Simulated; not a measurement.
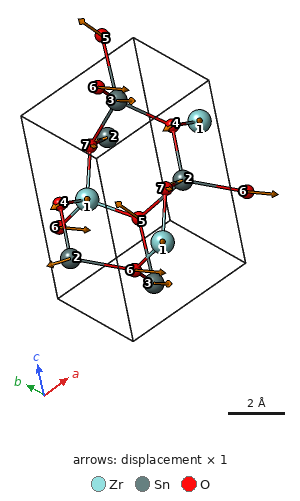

A relaxation of crystalline ZrSn$_{2}$O$_{4}$ (built on the MnGa2S4-82 type type). The starting structure is drawn; orange arrows show the displacements (the part carried along by the change of the cell is left out), at their true length.

The picture is a ball-and-stick view of the cell of the calculation, reduced to other axes, seen from a free direction. Lengths and directions refer to the drawn axes.

Case: shaken.

Computed with an electronic-structure code, DFT, PBEsol, plane waves, PAW. (plane-wave cutoff 420 eV; k-point mesh 6 × 6 × 6; occupations fermi dirac; smearing width 0.05 eV; no spin polarisation; cell and atoms relaxed; force threshold 0.01 eV/Å; at most 120 steps)

### Describe the change and its energy.

O5 moves most relative to the cell: 1.38 Å roughly along [−1 −1 1]. By element the largest moves are O 1.38 Å, Sn 0.98 Å, Zr 0.27 Å. The drawn cell changes as follows: a 5.193 → 5.700 Å (+9.8 %), b 5.291 → 5.500 Å (+3.9 %), c 6.734 → 7.278 Å (+8.1 %), α 67.4° → 53.1°, β 67.8° → 84.0°, γ 89.9° → 109.3°; the volume changes by +1.1 %. Near-neighbour distances that change, for instance: Sn2–O6 2.356 → 5.174 Å, Sn3–O5 2.460 → 4.149 Å, Sn2–O5 2.361 → 2.014 Å, Sn2–O7 2.452 → 2.194 Å. Near contacts open: Sn2–O6 (2.36 → 5.17 Å), Sn3–O5 (2.46 → 4.15 Å). Bond angles that change, for instance: O4–Sn3–O6 125.7° → 97.1°, Zr1–O6–Sn3 126.4° → 154.4°, O6–Sn3–O7 124.1° → 96.8°. The space group stays P1 (No. 1). After 38 accepted moves (44 points after the start) the energy has fallen by 1.720 eV per cell of the calculation. Largest force component: 0.9 eV/Å at the start, 0.0065 eV/Å at the end. The pressure goes from −3.09 to −0.01 GPa. The SCF was repeated 6 times at an unchanged geometry on a basis and grid sized afresh for the cell, which shifted the energy by 75.1 meV per cell of the calculation at most.

Run time: the PBEsol relaxation behind this (7 atoms in its input) took 4.4 min of wall time on 4 threads of AMD EPYC 9R45 (Zen 5), with a peak memory of 0.92 GiB. The command was `dft run input.yaml --threads 4 --pin off --max-ram 4608MiB --backend cpu --events-out ev --progress --plain --runs-dir out`. The host was shared, so the time is rough. The program was a development build.
